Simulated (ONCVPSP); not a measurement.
# Pseudopotential generation for Xe

System: xenon (Xe, Z = 54), core [Kr] 4d10, reference valence 5s2 5p6, valence charge 8.
Method: ONCV potential, PBEsol, scalar-relativistic, made with ONCVPSP 4.0.1.

**The input**
```
# ATOM AND REFERENCE CONFIGURATION
# atsym  z   nc   nv     iexc    psfile
  Xe 54.00    9    2  -116133      upf
#
#   n    l    f
    1    0    2.00
    2    0    2.00
    2    1    6.00
    3    0    2.00
    3    1    6.00
    3    2   10.00
    4    0    2.00
    4    1    6.00
    4    2   10.00
    5    0    2.00
    5    1    6.00
#
# PSEUDOPOTENTIAL AND OPTIMIZATION
# lmax
    2
#
#   l,   rc,      ep,       ncon, nbas, qcut
    0    1.75    0.00    3    7    4.10
    1    1.85    0.00    4    7    4.00
    2    1.60    0.25    5   10    5.70
#
# LOCAL POTENTIAL
# lloc, lpopt,  rc(5),   dvloc0
    4    4    1.20    0.00
#
# VANDERBILT-KLEINMAN-BYLANDER PROJECTORs
# l, nproj, debl
    0    1    3.20
    1    2    1.70
    2    2    3.50
#
# MODEL CORE CHARGE
# icmod, fcfact, rcfact
    3    4.00    1.35
#
# LOG DERIVATIVE ANALYSIS
# epsh1, epsh2, depsh
   -2.00    5.00    0.02
#
# OUTPUT GRID
# rlmax, drl
    6.00    0.01
#
# TEST CONFIGURATIONS
# ncnf
    4
# nvcnf
#   n    l    f
    2
    5    0    2.00
    5    1    5.00
#
    2
    5    0    2.00
    5    1    4.00
#
    2
    5    0    2.00
    5    1    3.00
#
    2
    5    0    2.00
    5    1    2.00
#
```

Launched with:
```bash
oncvpsp.x < Xe.dat > Xe.out
```

**Log (extracts)**
```
ONCVPSP  (Optimized Norm-Conservinng Vanderbilt PSeudopotential)
scalar-relativistic version 4.0.1

#   n    l    f        energy (Ha)
    1    0    2.00    -1.2625833E+03
    2    0    2.00    -1.9650623E+02
    2    1    6.00    -1.7634800E+02
    3    0    2.00    -4.0184613E+01
    3    1    6.00    -3.3675306E+01
    3    2   10.00    -2.4017061E+01
    4    0    2.00    -7.2459907E+00
    4    1    6.00    -5.1840695E+00
    4    2   10.00    -2.1797340E+00
    5    0    2.00    -7.2691226E-01
    5    1    6.00    -3.0292308E-01

Reference configufation results
  iterations    21
  all-electron total energy (Ha)   -7.44425523D+03

Begin loop to  construct optimized pseudo wave functions
and semi-local pseudopoentials for all angular momenta

Calculating optimized projector #   1

 for l=   0

    Fraction of norm inside rc  0.469745
    Optimizing pswf for qcut=   4.09 a_B^-1,  ecut=   8.38 Ha
    Residual kinetic energy error=  1.59D-03 Ha

    Energy error per electron        Cutoff
         Ha          eV             Ha
         0.01000     0.27211        6.43
         0.00100     0.02721        9.89
         0.00010     0.00272       41.83
         0.00001     0.00027       78.08

   Wellstate for l =  1  n =  6
     eigenvalue =   1.3971
     asymptotic potential =   1.8971
     half-point radius =  3.0818

Calculating optimized projector #   1

 for l=   1

    Fraction of norm inside rc  0.324886
    Optimizing pswf for qcut=   3.99 a_B^-1,  ecut=   7.96 Ha
    Residual kinetic energy error=  2.66D-03 Ha

    Energy error per electron        Cutoff
         Ha          eV             Ha
         0.01000     0.27211        5.38
         0.00100     0.02721       11.65
         0.00010     0.00272       34.26
         0.00001     0.00027       41.54

Calculating optimized projector #   2

 for l=   1

    Fraction of norm inside rc  0.220829
    Optimizing pswf for qcut=   3.99 a_B^-1,  ecut=   7.96 Ha
    Residual kinetic energy error=  1.09D-02 Ha

    Energy error per electron        Cutoff
         Ha          eV             Ha
         0.01000     0.27211        8.23
         0.00100     0.02721       41.69
         0.00010     0.00272       58.28
         0.00001     0.00027       74.46

   Wellstate for l =  2  n =  5
     eigenvalue =   0.2500
     asymptotic potential =   0.7500
     half-point radius =  4.7702

   Wellstate for l =  2  n =  7
     eigenvalue =   3.7500
     asymptotic potential =   4.2500
     half-point radius =  3.4324

Calculating optimized projector #   1

 for l=   2

    Fraction of norm inside rc  0.057052
    Optimizing pswf for qcut=   5.70 a_B^-1,  ecut=  16.24 Ha
    Residual kinetic energy error=  4.01D-02 Ha

    Energy error per electron        Cutoff
         Ha          eV             Ha
         0.01000     0.27211       58.88
         0.00100     0.02721      138.75
         0.00010     0.00272      154.44
         0.00001     0.00027      184.82

Calculating optimized projector #   2

 for l=   2

    Fraction of norm inside rc  0.115861
    Optimizing pswf for qcut=   5.70 a_B^-1,  ecut=  16.24 Ha
    Residual kinetic energy error=  1.06D-01 Ha

    Energy error per electron        Cutoff
         Ha          eV             Ha
         0.01000     0.27211      106.62
         0.00100     0.02721      175.49
         0.00010     0.00272      192.29
         0.00001     0.00027      227.59

Construct Vanderbilt / Kleinmman-Bylander projectors

B matrix Hermiticity error, ll=   1
   1   2    1.6512E-04

  Orthonormal projector coefficients  7.4580E+00  1.4245E+00

B matrix Hermiticity error, ll=   2
   1   2   -1.7885E-04

  Orthonormal projector coefficients -1.9056E+01  8.9676E+00

Model core correction analysis
  based on d2Exc/dn_idn_j

d2excae - all-electron derivatives

   -2.306700D-02   -1.878362D-02
   -1.878374D-02   -1.914031D-02

d2excps - pseudofunction derivatives with no core correction

   -3.073291D-02   -2.275909D-02
   -2.276017D-02   -2.108976D-02

rms 2nd derivative error    4.852391E-03

rmatch, rhocmatch    1.4195    1.7388

Teter function model core charge with specified parameters

d2excps - pseudofunction derivatives with core correction

   -2.326452D-02   -1.871695D-02
   -1.871702D-02   -1.889210D-02

rms 2nd derivative error    1.654646E-04

Pseudoatom total energy  -15.754261

Diagnostic tests using Vanderbilt-Kleinman-Bylander pseudopotentials
  1 or more projectors used as specified by nproj input data

   l    rcore       rmatch      e in        delta e   norm test  slope test

   0   1.7501493   1.8032876  -0.7269123   0.0000504   1.0000127   1.0002973

   1   1.8580393   1.9144534  -0.3029231  -0.0000005   1.0000409   1.0006631
   1   1.8580393   1.9144534   1.3970769   0.0000026   1.0002835   1.0002835

   2   1.6095459   1.6584152   0.2500000   0.0000291   1.0005894   1.0005894
run_diag: lschvkbbe ERROR   2   3   2  60  3.75000001E+00  3.32500001E+00
   2   1.6095459   1.6584152   3.7500000  -0.4250000   0.7513616   1.1111159

 Testing for bound ghosts
   n   l    E NL Schr. Eq   E Basis Diag.   E Cutoff

       0                       -2.741983     40.94  WARNING - GHOST(-)
   1   0       -0.726862       -0.725861     40.94

   2   1       -0.302924       -0.297472     63.92

       2                       -1.706374    212.20  WARNING - GHOST(-)

 Testing for highly-localized positive-energy ghosts
       l    <radius>/rc     E Basis Diag.   E Cutoff

       1        0.557333        3.683918     63.92  WARNING - GHOST(+)

Test configuration 0

   n   l     f        eae           eps        diff
   1   0  2.0000-1262.58331013
   2   0  2.0000 -196.50623363
   2   1  6.0000 -176.34799874
   3   0  2.0000  -40.18461313
   3   1  6.0000  -33.67530618
   3   2 10.0000  -24.01706088
   4   0  2.0000   -7.24599068
   4   1  6.0000   -5.18406954
   4   2 10.0000   -2.17973404
   5   0  2.0000   -0.72691226   -0.72686191    5.04D-05
   5   1  6.0000   -0.30292308   -0.30292354   -4.62D-07

    Total energies and differences
      AE_ref= -7.44425523D+03  AE_tst= -7.44425523D+03  dif=  0.00D+00
      PS_ref= -1.57542613D+01  PS_tst= -1.57542613D+01  dif= -2.31D-14
      PSP excitation error=  2.31D-14

Test configuration 1

   n   l     f        eae           eps        diff
   1   0  2.0000-1262.95857756
   2   0  2.0000 -196.87965910
   2   1  6.0000 -176.72164947
   3   0  2.0000  -40.55699818
   3   1  6.0000  -34.04771272
   3   2 10.0000  -24.38949818
   4   0  2.0000   -7.61625885
   4   1  6.0000   -5.55406572
   4   2 10.0000   -2.54869870
   5   0  2.0000   -1.07044533   -1.07074865   -3.03D-04
   5   1  5.0000   -0.62582049   -0.62603165   -2.11D-04

    Total energies and differences
      AE_ref= -7.44425523D+03  AE_tst= -7.44379396D+03  dif=  4.61D-01
      PS_ref= -1.57542613D+01  PS_tst= -1.52927780D+01  dif=  4.61D-01
      PSP excitation error= -2.17D-04

Test configuration 2

   n   l     f        eae           eps        diff
   1   0  2.0000-1263.38305185
   2   0  2.0000 -197.30083555
   2   1  6.0000 -177.14321629
   3   0  2.0000  -40.97626244
   3   1  6.0000  -34.46701344
   3   2 10.0000  -24.80886686
   4   0  2.0000   -8.03155176
   4   1  6.0000   -5.96883168
   4   2 10.0000   -2.96159556
   5   0  2.0000   -1.44679180   -1.44802180   -1.23D-03
   5   1  4.0000   -0.98009810   -0.98097464   -8.77D-04

    Total energies and differences
      AE_ref= -7.44425523D+03  AE_tst= -7.44299355D+03  dif=  1.26D+00
      PS_ref= -1.57542613D+01  PS_tst= -1.44916376D+01  dif=  1.26D+00
      PSP excitation error= -9.45D-04

Test configuration 3

   n   l     f        eae           eps        diff
   1   0  2.0000-1263.85013976
   2   0  2.0000 -197.76301526
   2   1  6.0000 -177.60596808
   3   0  2.0000  -41.43554112
   3   1  6.0000  -34.92634504
   3   2 10.0000  -25.26831177
   4   0  2.0000   -8.48476120
   4   1  6.0000   -6.42122344
   4   2 10.0000   -3.41119965
   5   0  2.0000   -1.84918744   -1.85222436   -3.04D-03
   5   1  3.0000   -1.35951859   -1.36184407   -2.33D-03

    Total energies and differences
      AE_ref= -7.44425523D+03  AE_tst= -7.44182598D+03  dif=  2.43D+00
      PS_ref= -1.57542613D+01  PS_tst= -1.33222059D+01  dif=  2.43D+00
      PSP excitation error= -2.80D-03

Test configuration 4

   n   l     f        eae           eps        diff
   1   0  2.0000-1264.35570588
   2   0  2.0000 -198.26193219
   2   1  6.0000 -178.10565345
   3   0  2.0000  -41.93046664
   3   1  6.0000  -35.42134131
   3   2 10.0000  -25.76347378
   4   0  2.0000   -8.97132108
   4   1  6.0000   -6.90664401
   4   2 10.0000   -3.89284882
   5   0  2.0000   -2.27302471   -2.27914658   -6.12D-03
   5   1  2.0000   -1.75965267   -1.76467269   -5.02D-03

    Total energies and differences
      AE_ref= -7.44425523D+03  AE_tst= -7.44026841D+03  dif=  3.99D+00
      PS_ref= -1.57542613D+01  PS_tst= -1.17606375D+01  dif=  3.99D+00
      PSP excitation error= -6.80D-03
```

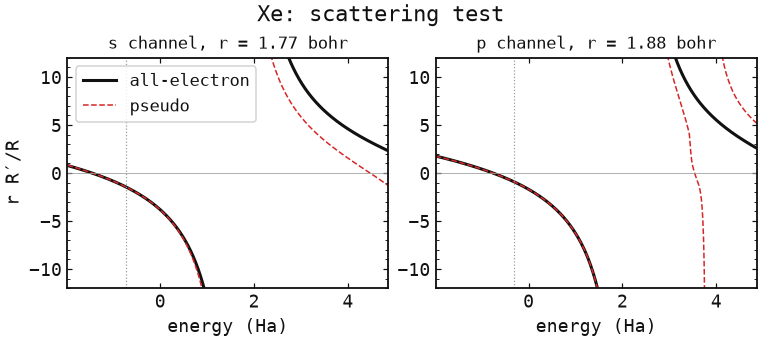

Logarithmic derivatives r R′/R at the test radius against energy, all-electron atom (solid) and pseudo-atom (dashed). Here R(r) is the radial function. The dotted line marks the reference energy of the channel. Not drawn: d: not judged, the stored energies step over a narrow level; f: not judged.

- Zeros of the logarithmic derivative: s: all-electron -1.5 Ha, pseudo -1.5 and 4.5 Ha; p: all-electron -0.8 Ha, pseudo -0.8 and 3.5 Ha.
- Poles, where the radial function vanishes at the test radius: s: all-electron at 1.7 Ha, pseudo at 1.6 Ha; p: all-electron at 2.2 Ha, pseudo at 2.2 and 3.8 Ha. The potential isn't sound: its ghost test gives GHOST(-) flagged for s at -74.6 eV, d at -46.4 eV; GHOST(+) flagged for p at 100.2 eV.

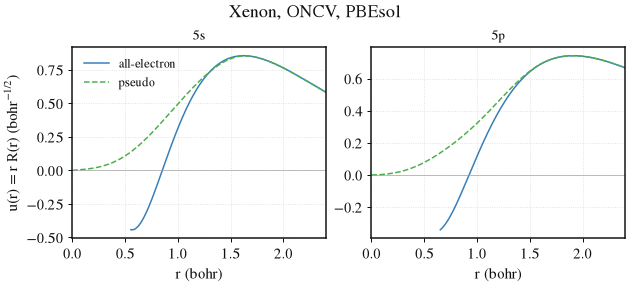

All-electron valence functions (solid) with their pseudo partners (dashed). The innermost oscillations of some all-electron curves aren't drawn. Reference configuration 5s2 5p6.

- Matching radii: 5s at 1.75 bohr; 5p at 1.85 bohr. The curves merge smoothly, so the plot gives these only roughly.
- Nodes of the pseudo-waves: 5s has no node; 5p has no node.
- Cutoffs needed: 12 Ha (loose) and 42 Ha (tight), as the cutoffs at which the residual kinetic energy of the hardest occupied pseudo-wave falls to 1 and 0.1 mHa per electron.

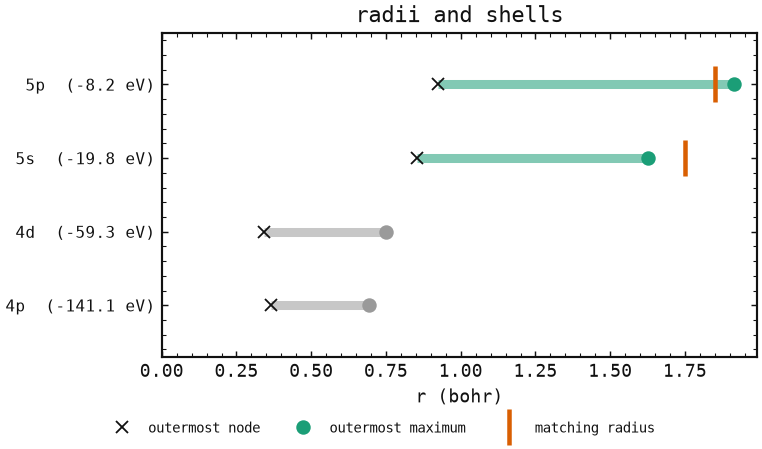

Outer shells of the all-electron reference atom: each bar runs from the outermost node (or the nucleus) to the outermost maximum of u(r); the tick is the radius chosen for the pseudo-wave. Shells without a tick have no pseudo-wave of their own. Levels, nodes and maxima are from ld1.x, scalar-relativistic.

- Radii against the shells: 5s: 1.75 bohr, outside the maximum; 5p: 1.85 bohr, between node and maximum.

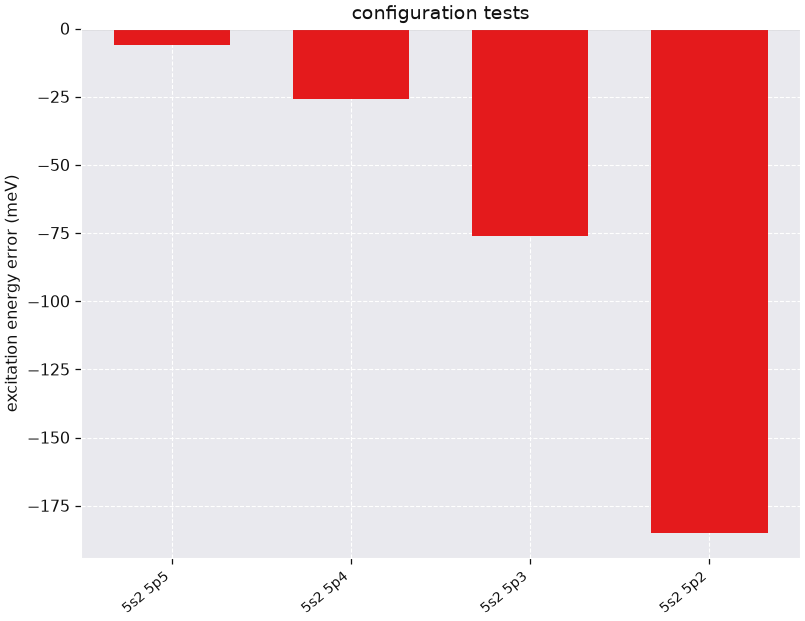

Errors, all-electron minus pseudo, of the energies of valence configurations relative to the unpolarised reference 5s2 5p6.

- Worst configuration: 5s2 5p2 (charge +4): the error is -185 meV on an all-electron energy of +108.49 eV relative to the reference, or 0.17 %.
- Configurations within 10 meV and within 50 meV: 1 and 2 of 4.

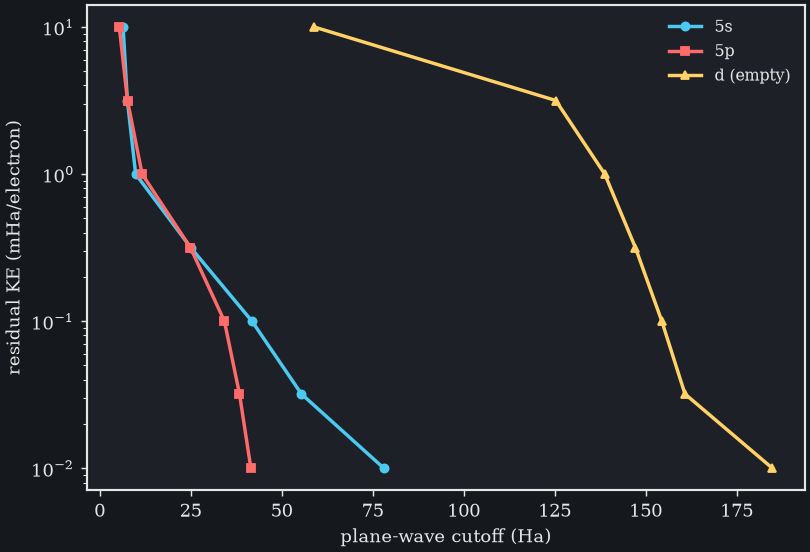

Residual kinetic energy of the pseudo-waves (the first of each channel, and further valence shells) beyond the plane-wave cutoff, as the generator prints it.

- Cutoffs for 1 mHa per electron: d (empty): 139 Ha; 5p: 12 Ha; 5s: 9.9 Ha.
- Hardest wave at 1 mHa per electron: d (empty), with rc = 1.60 bohr and qcut = 5.7 1/bohr. The optimisation minimises, but can't always remove, the kinetic energy above qcut²/2 = 16.2 Ha, and a larger rc would as a rule soften the wave at some cost in transferability.
- Cutoffs for the occupied states: 12 Ha for 1 mHa and 42 Ha for 0.1 mHa per electron. The first is set by 5p.

**Summary**

- outcome: generated, with a ghost state
- cutoffs needed: 12 Ha and 42 Ha (the cutoffs at which the residual kinetic energy of the hardest occupied pseudo-wave falls to 1 and 0.1 mHa per electron); the channels without a valence shell are harder: d needs 139 Ha for 1 mHa
- ghost test: GHOST(-) flagged for s at -74.6 eV, d at -46.4 eV; GHOST(+) flagged for p at 100.2 eV
- largest excitation error: -185 meV (all-electron minus pseudo) for 5s2 5p2, out of 4 test configurations
- rms error of d²Exc/dni dnj: 4.85 mHa without and 0.17 mHa with the model core
- clearest signs, in the scattering phases, of states that the all-electron atom lacks: p near 3.7 Ha
- range over which the phases arctan(r R′/R) at the test radius agree within 0.05 rad (a looser test near the poles than one of phase shifts): s: up to about 2.8 Ha; p: up to about 3.3 Ha; d: not judged, the stored energies step over a narrow level; f: not judged, local potential alone
- hardware: 1 CPU thread, shared host
- wall time: 3 s

**Notes**

The potential has a bound ghost state, so it can't be used as it stands.
